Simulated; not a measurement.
## Correcting a cheap level on molecular compounds of O

The atomisation energy (no zero-point term) in kJ/mol of 7 molecular compounds of O: x at r2SCAN-D4/def2-TZVPP, y at CCSD(T)/CBS estimate. Shapes, held fixed at every level: PBE0-D4/def2-TZVP. Flexible molecules stand in one conformer, not always the lowest. Programs: an electronic-structure code.

| molecule | x (kJ/mol) | y (kJ/mol) |
| --- | --- | --- |
| C2H6O (dimethyl ether) | 3341 | 3341 |
| C4H6O (vinyl ether) | 4638 | 4608 |
| C2H5BO3 (SMILES C=COB(O)O) | 4912 | ? |
| C4H10O (diethyl ether) | 5833 | 5824 |
| C2H8O4Si (SMILES CCO[Si](O)(O)O) | 6189 | 6209 |
| C2H8AlBO3 (SMILES [CH3][Al]([CH3])[O]B(O)O) | 6224 | 6199 |
| C5H12O (tert-butyl methyl ether) | 7079 | 7068 |

Fit y = c + s·x to the known rows and predict y for C2H5BO3.


1. Means of the 6 rows: x = 5550.67, y = 5541.5.
2. Σ(Δx)² = 8991949, Σ(Δx·Δy) = 8995910, so the slope is 8995910/8991949 = 1.0004.
3. Intercept: 5541.5 − (1.0004) × 5550.67 = -11.4. The largest residual of the fit is 29.
4. C2H5BO3: -11.4 + 1.0004 × 4912 = 4903 kJ/mol.

CCSD(T)/CBS estimate gives 4883 kJ/mol, so the prediction is off by +20 kJ/mol, within the largest residual. Uncorrected, r2SCAN-D4/def2-TZVPP misses C2H5BO3 by +29 kJ/mol, and the other rows by 16 on average. The line removes about 30 % of this miss. Left out in turn, the other rows are missed by 21 kJ/mol on average, worse than no correction. The CBS estimate extrapolates MP2 from def2-TZVPP and def2-QZVPP and adds CCSD(T) − MP2 in the triple-zeta set, cores frozen.

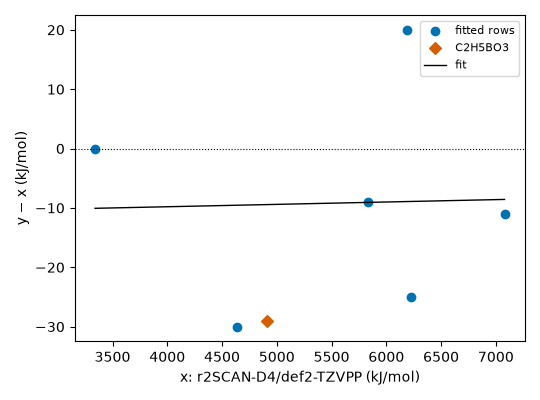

The correction y − x against x, with the fitted line and the withheld molecule.

Cost: 21 timed runs behind this (inputs of 9 to 18 atoms) took 1.9 s to 3.6 min of wall time each (median 7 s), on 2 to 4 threads of various AMD EPYC, Arm Neoverse and Intel Xeon processors, plus one NVIDIA H100 GPU for 9 of the runs. The hosts and some GPUs were shared, so the times are rough. The program was a development build.
